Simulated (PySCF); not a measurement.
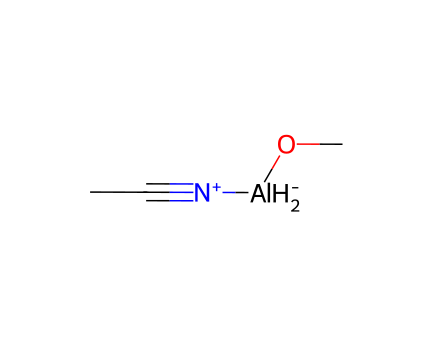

Figure made from data computed with PySCF.

2D structure.

Question: Transcribe the drawing into SMILES.

Answer: CC#[N+][AlH2-][O]C

Question: What is the molecular formula?

Answer: C3H8AlNO.

Timing: the B3LYP/pcJ-1 indirect spin-spin coupling run behind this (14 atoms in its input) took 40 s (wall time) on one thread (processor not recorded).
